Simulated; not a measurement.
CH₇BO₂Si (SMILES OCOB[SiH3])

Input

```
crystal:
  periodic: [false, false, false]
  atoms:
    - {symbol: O, position_ang: [-1.345025, 0.796669, 0.901621]}
    - {symbol: C, position_ang: [-1.533362, 0.164689, -0.315153]}
    - {symbol: O, position_ang: [-0.529557, 0.511812, -1.256921]}
    - {symbol: B, position_ang: [0.770090, 0.218503, -1.032412]}
    - {symbol: Si, position_ang: [1.498866, -0.731668, 0.612131]}
    - {symbol: H, position_ang: [-1.494631, 1.740659, 0.790378]}
    - {symbol: H, position_ang: [-1.502230, -0.908013, -0.115689]}
    - {symbol: H, position_ang: [-2.483308, 0.435146, -0.784190]}
    - {symbol: H, position_ang: [1.517898, 0.600650, -1.891251]}
    - {symbol: H, position_ang: [0.516680, -1.592153, 1.328876]}
    - {symbol: H, position_ang: [2.002997, 0.293897, 1.569596]}
    - {symbol: H, position_ang: [2.658685, -1.585391, 0.226913]}
basis:
  gaussian: {orbitals: def2-TZVPP}
hamiltonian: {xc: pbe0, dispersion: d4}
output: {orbitals: {seedname: orbitals}}
```

Launched as:

```sh
dft run in.yaml --threads 4 --pin off --events-out ev --progress --plain --max-ram 10444MiB
```

Geometry: PBE0-D4/def2-TZVP.

The calculation used RKS PBE0-D4/def2-TZVPP.

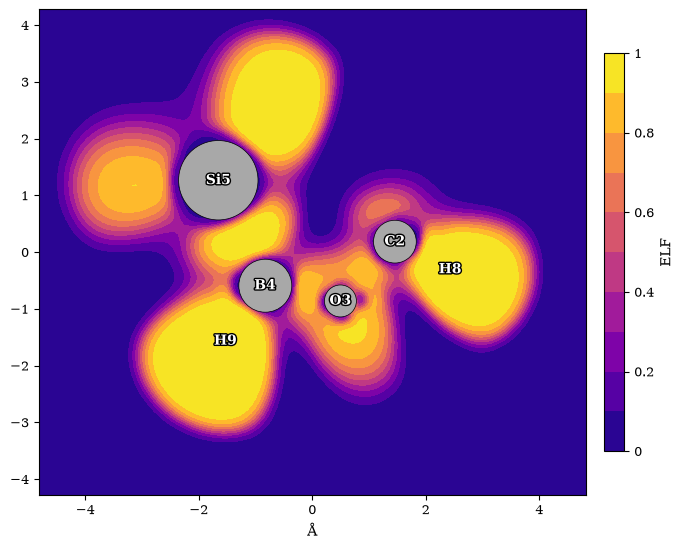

Figure 1. ELF on the plane of atoms Si5, B4 and H9. Grey discs cover the atomic cores.

Question: Describe what can be read from this map.

Answer:
- Atoms in the plane: C, O, B, Si and H.
- B–O (1.35 Å): the ELF peaks at about 0.90 between the atoms (a polar covalent bond).
- Si–B (2.03 Å): the ELF peaks at about 1 between the atoms, as expected for a covalent bond.
- C–H (1.09 Å): the ELF climbs to about 1 towards the hydrogen, as it does in any bond to H: an ordinary covalent bond to hydrogen.
- B–H (1.20 Å): the ELF climbs to about 1 towards the hydrogen (a covalent bond by its length).
- The ELF also peaks beside O3, away from the bonds: lone-pair regions.

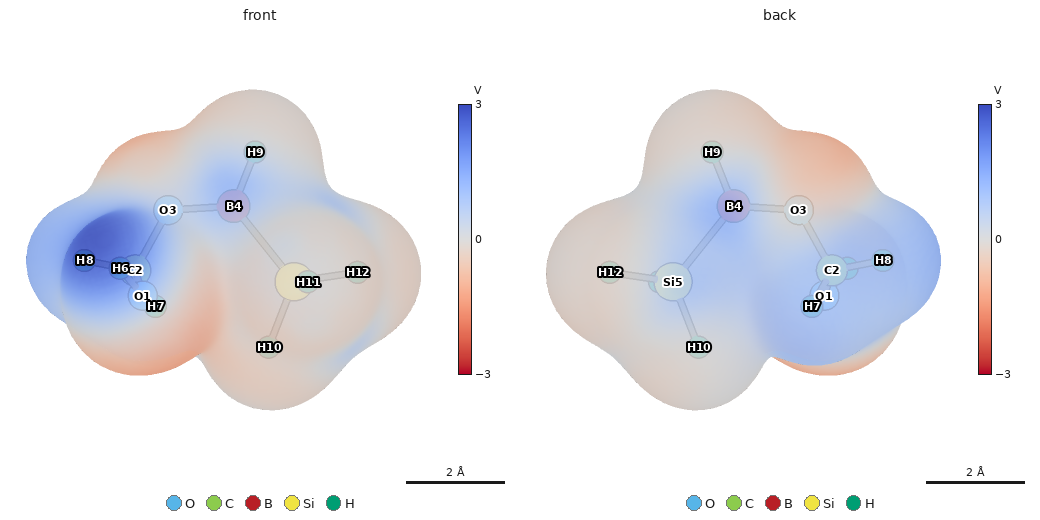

Figure 2. The molecular electrostatic potential painted on the density surface at 0.002 e/bohr³, seen from the front and from behind; the colour scale runs from red (negative) to blue (positive).

Question: Where is the surface potential most negative and most positive?

Answer: The most negative region (about −1.1 V) lies over O1, the most positive (about +2.8 V) over H6. O1 is a likely acceptor of a hydrogen bond.

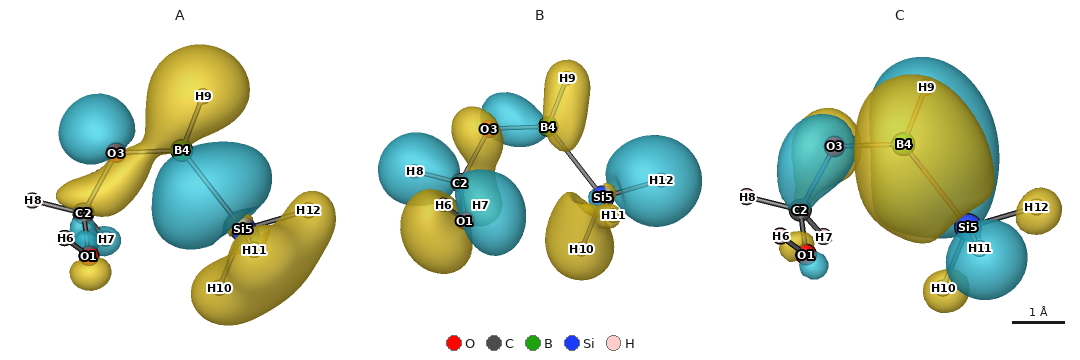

Figure 3. Three frontier orbitals at ±0.08 Å⁻³ᐟ² (yellow and cyan are the two phases), in no order.

Question: Order the three orbitals by energy and name them.

Answer: B is the HOMO−1 (−9.05 eV). It lies mainly on O1 (about 45 %), Si5 (about 10 %), H12 (about 10 %), C2 (about 10 %) and O3 (about 5 %). A is the HOMO (−7.65 eV). Its weight (Hirshfeld) is mainly on Si5 (about 30 %), B4 (about 30 %), O3 (about 15 %) and H9 (about 10 %). C is the LUMO (−1.15 eV). By Hirshfeld shares it lies mainly on B4 (about 50 %), Si5 (about 20 %), O3 (about 10 %) and H9 (about 5 %).

Question: What is the HOMO–LUMO gap?

Answer: 6.50 eV between the orbital energies.

The PBE0-D4/def2-TZVPP single point behind this (12 atoms in its input) needed 2.6 s on 4 threads of Arm Neoverse V2. The host was shared with other jobs. The program was a development build.
